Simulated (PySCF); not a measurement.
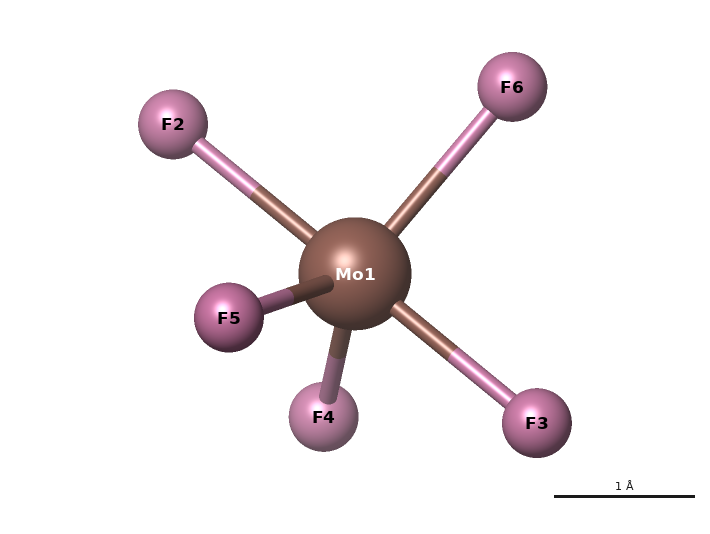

Atoms carry their numbers in the input. Charge +1, singlet. The geometry was computed by an optimisation with PBE0/def2-SVP with core potentials.

Question: Describe the coordination of atom 1.

Answer: Mo1 has 5 neighbours (F2 at 1.79, F3 at 1.79, F4 at 1.76, F5 at 1.76, F6 at 1.76 Å); the arrangement is trigonal bipyramidal.

The search tried a few shapes and spins; others may lie lower.

The run behind this (6 atoms in its input) took 28 s on 4 threads (processor not recorded).
